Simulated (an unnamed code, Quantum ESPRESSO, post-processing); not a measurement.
# 1T-TiSe2, layer by layer, part 3 of 9

Wanted: polarisability and band edges of 1T-TiSe2, layer by layer.

Quantum ESPRESSO 7.5; plane-wave DFT, PBE, GBRV ultrasoft pseudopotentials; geometry by the unnamed code with PAW datasets.

So far. Step 5 (Ground state, 1 layer: field 0.1 V/Å): By band count these two levels touch or overlap: there is no gap, and they are no band edges. Step 6 (Electrostatic potential, 1 layer): The slope in the vacuum is 0.100 eV/Å for an applied 0.10 V/Å, as it should be.

**7. Bands along a path, 1 layer: no field**

The density is frozen and the levels are solved along a path.

File n1.f0.bands.in:

```
&control
  prefix = 'n1.f0.bands'
  outdir = './out'
  pseudo_dir = './pseudo'
  calculation = 'bands'
  tefield = .true.
  dipfield = .true.
/
&system
  ibrav = 0
  nat = 3
  ntyp = 2
  ecutwfc = 40
  ecutrho = 200
  occupations = 'smearing'
  smearing = 'fd'
  degauss = 0.004
  edir = 3
  emaxpos = 0.97
  eopreg = 0.04
  eamp = 0.0
  nbnd = 16
/
&electrons
  conv_thr = 1e-07
  mixing_beta = 0.4
  electron_maxstep = 120
  mixing_mode = 'local-TF'
/
ATOMIC_SPECIES
  Se  78.9710  se_pbe_v1.uspp.F.UPF
  Ti  47.8670  ti_pbe_v1.4.uspp.F.UPF
CELL_PARAMETERS angstrom
  3.53949315990686 0.00000000000000 0.00000000000000
  -1.76974657995343 3.06529099300060 -0.00000000000000
  0.00000000000000 -0.00000000000000 20.40493759120000
ATOMIC_POSITIONS crystal
  Se  0.666666666667 0.333333333333 0.424083632500
  Ti  -0.000000000000 -0.000000000000 0.499999988612
  Se  0.333333333333 0.666666666667 0.575916378888
K_POINTS crystal_b
4
  0.0000000000 0.0000000000 0.0000000000 12
  0.5000000000 0.0000000000 0.0000000000 12
  0.3333333333 0.3333333333 0.0000000000 12
  0.0000000000 0.0000000000 0.0000000000 1
```

On the command line:

```sh
$ cp -r out/n1.f0.save out/n1.f0.bands.save
$ cp out/n1.f0.xml out/n1.f0.bands.xml
$ OMP_NUM_THREADS=1 mpirun -n 8 pw.x -nk 8 -in n1.f0.bands.in > n1.f0.bands.out
```

Log:

```text
[banner, memory and clock lines left out]
Program PWSCF v.7.5 starts

          URL

     Presently no symmetry can be used with electric field

     Atomic positions and unit cell read from directory:
     ./out/n1.f0.bands.save/

     G-vector sticks info

     bravais-lattice index     =            0
     lattice parameter (alat)  =       6.6887  a.u.
     unit-cell volume          =    1493.9796 (a.u.)^3
     number of atoms/cell      =            3
     number of atomic types    =            2
     number of electrons       =        24.00
     number of Kohn-Sham states=           16
     kinetic-energy cutoff     =      40.0000  Ry
     charge density cutoff     =     200.0000  Ry
     Exchange-correlation=  SLA  PW   PBX  PBC
                           (   1   4   3   4   0   0   0)

     celldm(1)=   6.688673  celldm(2)=   0.000000  celldm(3)=   0.000000
     celldm(4)=   0.000000  celldm(5)=   0.000000  celldm(6)=   0.000000

     crystal axes: (cart. coord. in units of alat)
               a(1) = (   1.000000   0.000000   0.000000 )
               a(2) = (  -0.500000   0.866025  -0.000000 )
               a(3) = (   0.000000  -0.000000   5.764932 )

     reciprocal axes: (cart. coord. in units 2 pi/alat)
               b(1) = (  1.000000  0.577350  0.000000 )
               b(2) = ( -0.000000  1.154701  0.000000 )
               b(3) = ( -0.000000  0.000000  0.173463 )

     PseudoPot. # 1 for Se read from file:
     ./pseudo/se_pbe_v1.uspp.F.UPF
     Pseudo is Ultrasoft + core correction, Zval =  6.0
     Generated by new atomic code, or converted to UPF format
     Using radial grid of  877 points,  6 beta functions with:
                l(1) =   0
                l(2) =   0
                l(3) =   1
                l(4) =   1
                l(5) =   2
                l(6) =   2
     Q(r) pseudized with  8 coefficients,  rinner =    1.300   1.300   1.300
                                                       1.300   1.300

     PseudoPot. # 2 for Ti read from file:
     ./pseudo/ti_pbe_v1.4.uspp.F.UPF
     Pseudo is Ultrasoft + core correction, Zval = 12.0
     Generated by new atomic code, or converted to UPF format
     Using radial grid of  851 points,  6 beta functions with:
                l(1) =   0
                l(2) =   0
                l(3) =   1
                l(4) =   1
                l(5) =   2
                l(6) =   2
     Q(r) pseudized with  6 coefficients,  rinner =    1.000   1.000   1.000
                                                       1.000   1.000

     atomic species   valence    mass     pseudopotential
     Se                6.00    78.97100     Se( 1.00)
     Ti               12.00    47.86700     Ti( 1.00)

     No symmetry found

   Cartesian axes

     site n.     atom                  positions (alat units)
         1        Se     tau(   1) = (   0.5000000   0.2886751   2.4448133  )
         2        Ti     tau(   2) = (   0.0000000  -0.0000000   2.8824660  )
         3        Se     tau(   3) = (  -0.0000000   0.5773503   3.3201188  )

     number of k points=    37  Fermi-Dirac smearing, width (Ry)=  0.0040
                       cart. coord. in units 2pi/alat
        k(    1) = (   0.0000000   0.0000000   0.0000000), wk =   0.0540541
        k(    2) = (   0.0416667   0.0240563   0.0000000), wk =   0.0540541
        k(    3) = (   0.0833333   0.0481125   0.0000000), wk =   0.0540541
        k(    4) = (   0.1250000   0.0721688   0.0000000), wk =   0.0540541
        k(    5) = (   0.1666667   0.0962250   0.0000000), wk =   0.0540541
        k(    6) = (   0.2083333   0.1202813   0.0000000), wk =   0.0540541
        k(    7) = (   0.2500000   0.1443376   0.0000000), wk =   0.0540541
        k(    8) = (   0.2916667   0.1683938   0.0000000), wk =   0.0540541
        k(    9) = (   0.3333333   0.1924501   0.0000000), wk =   0.0540541
        k(   10) = (   0.3750000   0.2165064   0.0000000), wk =   0.0540541
        k(   11) = (   0.4166667   0.2405626   0.0000000), wk =   0.0540541
        k(   12) = (   0.4583333   0.2646189   0.0000000), wk =   0.0540541
        k(   13) = (   0.5000000   0.2886751   0.0000000), wk =   0.0540541
        k(   14) = (   0.4861111   0.3127314   0.0000000), wk =   0.0540541
        k(   15) = (   0.4722222   0.3367877   0.0000000), wk =   0.0540541
        k(   16) = (   0.4583333   0.3608439   0.0000000), wk =   0.0540541
        k(   17) = (   0.4444444   0.3849002   0.0000000), wk =   0.0540541
        k(   18) = (   0.4305556   0.4089564   0.0000000), wk =   0.0540541
        k(   19) = (   0.4166667   0.4330127   0.0000000), wk =   0.0540541
        k(   20) = (   0.4027778   0.4570690   0.0000000), wk =   0.0540541
        k(   21) = (   0.3888889   0.4811252   0.0000000), wk =   0.0540541
        k(   22) = (   0.3750000   0.5051815   0.0000000), wk =   0.0540541
        k(   23) = (   0.3611111   0.5292377   0.0000000), wk =   0.0540541
        k(   24) = (   0.3472222   0.5532940   0.0000000), wk =   0.0540541
        k(   25) = (   0.3333333   0.5773503   0.0000000), wk =   0.0540541
        k(   26) = (   0.3055556   0.5292377   0.0000000), wk =   0.0540541
        k(   27) = (   0.2777778   0.4811252   0.0000000), wk =   0.0540541
        k(   28) = (   0.2500000   0.4330127   0.0000000), wk =   0.0540541
        k(   29) = (   0.2222222   0.3849002   0.0000000), wk =   0.0540541
        k(   30) = (   0.1944444   0.3367877   0.0000000), wk =   0.0540541
        k(   31) = (   0.1666667   0.2886751   0.0000000), wk =   0.0540541
        k(   32) = (   0.1388889   0.2405626   0.0000000), wk =   0.0540541
        k(   33) = (   0.1111111   0.1924501   0.0000000), wk =   0.0540541
        k(   34) = (   0.0833333   0.1443376   0.0000000), wk =   0.0540541
        k(   35) = (   0.0555556   0.0962250   0.0000000), wk =   0.0540541
        k(   36) = (   0.0277778   0.0481125   0.0000000), wk =   0.0540541
        k(   37) = (   0.0000000   0.0000000   0.0000000), wk =   0.0540541

     Dense  grid:    71141 G-vectors     FFT dimensions: (  32,  32, 180)

     Smooth grid:    51269 G-vectors     FFT dimensions: (  27,  27, 160)

     The potential is recalculated from file :
     ./out/n1.f0.bands.save/charge-density

     negative rho (up, down):  4.303E-03 0.000E+00

     Adding external electric field

     Computed dipole along edir(3) :
        Dipole               -0.0001 Ry au,         -0.0003 Debye
        Dipole field         -0.0000 Ry au,

        Potential amp.        0.0001 Ry
        Total length         37.0174 bohr

     Starting wfcs are   18 randomized atomic wfcs

     Band Structure Calculation
     Davidson diagonalization with overlap

     ethr =  4.17E-10,  avg # of iterations = 47.2

     End of band structure calculation

          k = 0.0000 0.0000 0.0000 (  6401 PWs)   bands (ev):

   -59.1072 -35.3293 -35.3137 -35.3137 -15.0723 -14.1553  -5.9277  -3.6345
    -3.6345  -2.8613  -1.0037  -1.0037  -0.9879  -0.9879  -0.6460   2.0196

          k = 0.0417 0.0241 0.0000 (  6417 PWs)   bands (ev):

   -59.1070 -35.3290 -35.3152 -35.3141 -15.0541 -14.1469  -5.9050  -3.7349
    -3.6293  -2.7791  -1.3563  -1.2607  -0.8649  -0.7405  -0.5349   1.9044

          k = 0.0833 0.0481 0.0000 (  6411 PWs)   bands (ev):

   -59.1067 -35.3281 -35.3195 -35.3151 -15.0001 -14.1218  -5.8377  -3.9562
    -3.6148  -2.6168  -1.8511  -1.5229  -0.8704  -0.5083  -0.3602   1.6354

          k = 0.1250 0.0722 0.0000 (  6393 PWs)   bands (ev):

   -59.1061 -35.3269 -35.3260 -35.3166 -14.9122 -14.0815  -5.7286  -4.2146
    -3.5945  -2.4903  -2.4012  -1.7711  -0.9130  -0.3126  -0.2159   1.3410

          k = 0.1667 0.0962 0.0000 (  6379 PWs)   bands (ev):

   -59.1053 -35.3352 -35.3247 -35.3186 -14.7936 -14.0279  -5.5828  -4.4774
    -3.5742  -3.0296  -2.3816  -1.9944  -0.9806  -0.1655  -0.0999   1.1193

          k = 0.2083 0.1203 0.0000 (  6390 PWs)   bands (ev):

   -59.1045 -35.3455 -35.3225 -35.3210 -14.6491 -13.9641  -5.4114  -4.7308
    -3.6217  -3.5616  -2.3922  -2.1826  -1.0704  -0.0735  -0.0087   1.0338

          k = 0.2500 0.1443 0.0000 (  6378 PWs)   bands (ev):

   -59.1035 -35.3566 -35.3235 -35.3201 -14.4853 -13.8937  -5.2489  -4.9626
    -4.1550  -3.5644  -2.4988  -2.3274  -1.1702  -0.0331   0.0618   1.0972

          k = 0.2917 0.1684 0.0000 (  6364 PWs)   bands (ev):

   -59.1026 -35.3676 -35.3260 -35.3177 -14.3108 -13.8214  -5.3081  -5.0588
    -4.5134  -3.5867  -2.6787  -2.4258  -1.2625  -0.0310   0.1212   1.2705

          k = 0.3333 0.1925 0.0000 (  6360 PWs)   bands (ev):

   -59.1017 -35.3778 -35.3284 -35.3155 -14.1368 -13.7523  -5.6114  -5.1661
    -4.5197  -3.6254  -2.8893  -2.4826  -1.3388  -0.0501   0.1728   1.4999

          k = 0.3750 0.2165 0.0000 (  6372 PWs)   bands (ev):

   -59.1010 -35.3865 -35.3304 -35.3136 -13.9765 -13.6920  -5.9465  -5.3063
    -4.3651  -3.6710  -3.0855  -2.5093  -1.3993  -0.0757   0.2130   1.7367

          k = 0.4167 0.2406 0.0000 (  6374 PWs)   bands (ev):

   -59.1004 -35.3933 -35.3319 -35.3121 -13.8448 -13.6459  -6.2268  -5.4044
    -4.2191  -3.7125  -3.2313  -2.5186  -1.4451  -0.0983   0.2382   1.8721

          k = 0.4583 0.2646 0.0000 (  6394 PWs)   bands (ev):

   -59.1001 -35.3975 -35.3329 -35.3112 -13.7564 -13.6181  -6.4088  -5.4607
    -4.1297  -3.7408  -3.3100  -2.5204  -1.4750  -0.1130   0.2496   1.8903

          k = 0.5000 0.2887 0.0000 (  6398 PWs)   bands (ev):

   -59.0999 -35.3989 -35.3332 -35.3109 -13.7246 -13.6094  -6.4716  -5.4790
    -4.1020  -3.7509  -3.3320  -2.5204  -1.4857  -0.1181   0.2524   1.8966

          k = 0.4861 0.3127 0.0000 (  6396 PWs)   bands (ev):

   -59.0999 -35.3987 -35.3336 -35.3108 -13.7219 -13.6082  -6.4633  -5.4766
    -4.0998  -3.7626  -3.3303  -2.5887  -1.4367  -0.1164   0.2486   1.8632

          k = 0.4722 0.3368 0.0000 (  6392 PWs)   bands (ev):

   -59.0999 -35.3981 -35.3349 -35.3107 -13.7136 -13.6049  -6.4383  -5.4693
    -4.0938  -3.7949  -3.3281  -2.7621  -1.3192  -0.1109   0.2373   1.7737

          k = 0.4583 0.3608 0.0000 (  6370 PWs)   bands (ev):

   -59.0998 -35.3970 -35.3369 -35.3106 -13.7003 -13.5996  -6.3968  -5.4577
    -4.0866  -3.8409  -3.3316  -2.9902  -1.1767  -0.1012   0.2187   1.6521

          k = 0.4444 0.3849 0.0000 (  6378 PWs)   bands (ev):

   -59.0997 -35.3955 -35.3396 -35.3104 -13.6826 -13.5925  -6.3392  -5.4426
    -4.0845  -3.8937  -3.3463  -3.2376  -1.0324  -0.0867   0.1932   1.5222

          k = 0.4306 0.4090 0.0000 (  6390 PWs)   bands (ev):

   -59.0996 -35.3937 -35.3429 -35.3101 -13.6612 -13.5840  -6.2658  -5.4250
    -4.1036  -3.9473  -3.4724  -3.3754  -0.8954  -0.0678   0.1614   1.4022

          k = 0.4167 0.4330 0.0000 (  6390 PWs)   bands (ev):

   -59.0995 -35.3915 -35.3467 -35.3099 -13.6374 -13.5746  -6.1772  -5.4066
    -4.1801  -3.9971  -3.6486  -3.4193  -0.7689  -0.0463   0.1244   1.3049

          k = 0.4028 0.4571 0.0000 (  6390 PWs)   bands (ev):

   -59.0994 -35.3890 -35.3509 -35.3096 -13.6124 -13.5647  -6.0741  -5.3888
    -4.3440  -4.0394  -3.7303  -3.4753  -0.6538  -0.0255   0.0839   1.2390

          k = 0.3889 0.4811 0.0000 (  6394 PWs)   bands (ev):

   -59.0993 -35.3862 -35.3553 -35.3093 -13.5878 -13.5550  -5.9574  -5.3738
    -4.5613  -4.0718  -3.7468  -3.5387  -0.5511  -0.0096   0.0423   1.2096

          k = 0.3750 0.5052 0.0000 (  6382 PWs)   bands (ev):

   -59.0992 -35.3831 -35.3599 -35.3091 -13.5655 -13.5461  -5.8279  -5.3630
    -4.7896  -4.0932  -3.7380  -3.6024  -0.4630  -0.0019   0.0038   1.2184

          k = 0.3611 0.5292 0.0000 (  6383 PWs)   bands (ev):

   -59.0991 -35.3798 -35.3644 -35.3089 -13.5473 -13.5387  -5.6869  -5.3578
    -5.0077  -4.1043  -3.7231  -3.6583  -0.3944  -0.0255  -0.0035   1.2628

          k = 0.3472 0.5533 0.0000 (  6383 PWs)   bands (ev):

   -59.0990 -35.3762 -35.3687 -35.3087 -13.5353 -13.5335  -5.5357  -5.3586
    -5.2049  -4.1080  -3.7114  -3.6967  -0.3522  -0.0375  -0.0133   1.3368

          k = 0.3333 0.5774 0.0000 (  6369 PWs)   bands (ev):

   -59.0990 -35.3726 -35.3726 -35.3087 -13.5316 -13.5309  -5.3863  -5.3650
    -5.3645  -4.1086  -3.7090  -3.7085  -0.3394  -0.0287  -0.0287   1.4319

          k = 0.3056 0.5292 0.0000 (  6391 PWs)   bands (ev):

   -59.0991 -35.3789 -35.3650 -35.3089 -13.5544 -13.5376  -5.6198  -5.3865
    -5.0357  -4.1035  -3.7462  -3.6396  -0.3678  -0.0671   0.0166   1.2396

          k = 0.2778 0.4811 0.0000 (  6383 PWs)   bands (ev):

   -59.0994 -35.3824 -35.3573 -35.3096 -13.6267 -13.5616  -5.7179  -5.4035
    -4.6863  -4.0630  -3.8536  -3.4705  -0.4199  -0.1069   0.0496   1.0951

          k = 0.2500 0.4330 0.0000 (  6367 PWs)   bands (ev):

   -59.0999 -35.3825 -35.3497 -35.3109 -13.7499 -13.6047  -5.6655  -5.3939
    -4.3555  -4.0204  -3.9581  -3.2417  -0.4959  -0.1459   0.0816   1.0086

          k = 0.2222 0.3849 0.0000 (  6369 PWs)   bands (ev):

   -59.1007 -35.3791 -35.3426 -35.3128 -13.9164 -13.6657  -5.4765  -5.3409
    -4.2889  -4.0008  -3.7804  -2.9827  -0.5994  -0.1847   0.1373   0.9712

          k = 0.1944 0.3368 0.0000 (  6379 PWs)   bands (ev):

   -59.1016 -35.3724 -35.3360 -35.3151 -14.1119 -13.7407  -5.2355  -5.2065
    -4.4775  -3.7635  -3.5338  -2.7201  -0.7034  -0.2209   0.1895   0.9919

          k = 0.1667 0.2887 0.0000 (  6373 PWs)   bands (ev):

   -59.1026 -35.3630 -35.3302 -35.3177 -14.3194 -13.8241  -5.0942  -5.0760
    -4.4215  -3.5830  -3.2287  -2.4864  -0.7801  -0.2446   0.1873   1.0988

          k = 0.1389 0.2406 0.0000 (  6387 PWs)   bands (ev):

   -59.1037 -35.3520 -35.3254 -35.3203 -14.5224 -13.9092  -5.2621  -4.8659
    -4.0185  -3.4433  -2.8831  -2.3199  -0.8210  -0.2456   0.1178   1.2870

          k = 0.1111 0.1925 0.0000 (  6385 PWs)   bands (ev):

   -59.1048 -35.3406 -35.3237 -35.3207 -14.7065 -13.9892  -5.4759  -4.6128
    -3.6801  -3.1611  -2.5426  -2.2303  -0.8346  -0.2449   0.0040   1.2410

          k = 0.0833 0.1443 0.0000 (  6393 PWs)   bands (ev):

   -59.1058 -35.3299 -35.3258 -35.3178 -14.8607 -14.0581  -5.6646  -4.3285
    -3.6075  -2.6012  -2.4324  -2.0199  -0.8348  -0.3097  -0.1363   1.3143

          k = 0.0556 0.0962 0.0000 (  6401 PWs)   bands (ev):

   -59.1065 -35.3277 -35.3213 -35.3155 -14.9764 -14.1109  -5.8082  -4.0322
    -3.6125  -2.5665  -1.9821  -1.6662  -0.8337  -0.4746  -0.3031   1.5667

          k = 0.0278 0.0481 0.0000 (  6405 PWs)   bands (ev):

   -59.1070 -35.3289 -35.3157 -35.3142 -15.0481 -14.1440  -5.8975  -3.7640
    -3.6278  -2.7560  -1.4159  -1.3163  -0.8490  -0.7119  -0.5058   1.8716

          k = 0.0000 0.0000 0.0000 (  6401 PWs)   bands (ev):

   -59.1072 -35.3293 -35.3137 -35.3137 -15.0723 -14.1553  -5.9277  -3.6345
    -3.6345  -2.8613  -1.0037  -1.0037  -0.9879  -0.9879  -0.6460   2.0196

     XML data file, pseudopotentials, collected wavefunctions

```

Read from the output:

* dipole along the normal: -6.25e-5 e·Å
* valence top, on the run's zero: -1.004 eV
* conduction bottom, on the run's zero: -1.486 eV

Band numbers count within the set of bands kept for display. Electronic bands along the path, in eV, zero at the Fermi level; # counts the bands kept:

| point | #3 | #4 | #5 | #6 | #7 | #8 | #9 | #10 |
| --- | --- | --- | --- | --- | --- | --- | --- | --- |
| Γ | -2.15 | -1.38 | 0.48 | 0.48 | 0.50 | 0.50 | 0.84 | 3.50 |
| M | -2.62 | -2.27 | -1.85 | -1.04 | 0.00 | 1.37 | 1.74 | 3.38 |
| K | -3.88 | -2.62 | -2.23 | -2.22 | 1.14 | 1.46 | 1.46 | 2.92 |
| Γ | -2.15 | -1.38 | 0.48 | 0.48 | 0.50 | 0.50 | 0.84 | 3.50 |

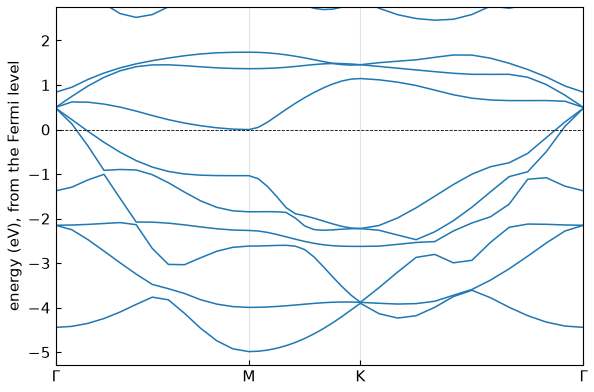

Electronic bands along the path.

By band count these two levels touch or overlap: there is no gap, and they are no band edges.

**8. Polarisability from the dipole between 0 and 0.1 V/A, 1 layer**

This step gave:

- change of slope in the vacuum: 0.09999 eV/Å
- polarisability a cell: 4.605 Å³
- sheet polarisability 4πα/A: 5.334 Å

The change of the potential energy, second field less first by z:

```csv
z (Å),"change of the potential energy, second field less first (eV)"
0,-0.376
2,-0.553
4,-0.353
6,-0.154
8,-0.0118
10,-0.00119
12,0.00600
14,0.117
16,0.314
18,0.514
20,0.331
```

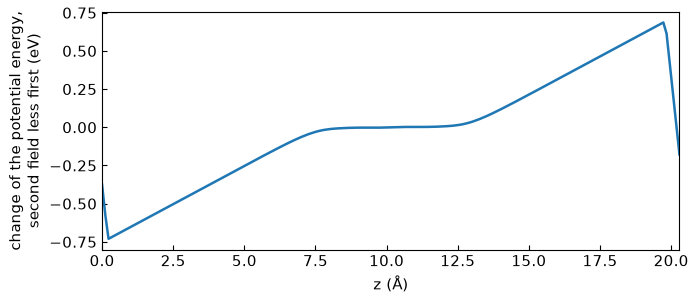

Change of the potential energy, second field less first, plotted against z.

[end of part 3 of 9]

[Logs are printed without paths, hosts, clocks, repeated set-up lines and the standing remarks that a program may print on its own settings, such as how far it seeks lower states.]

[Hosts, paths, dates, database ids (printed as entryN), source tags and the programs' standing remarks are cut or masked in the printed files.]

[Maps of the electrostatic potential energy from the unnamed code leave out the sawtooth potential of an applied field or a dipole correction, so their vacuum need not be flat; planar profiles and work functions include it.]
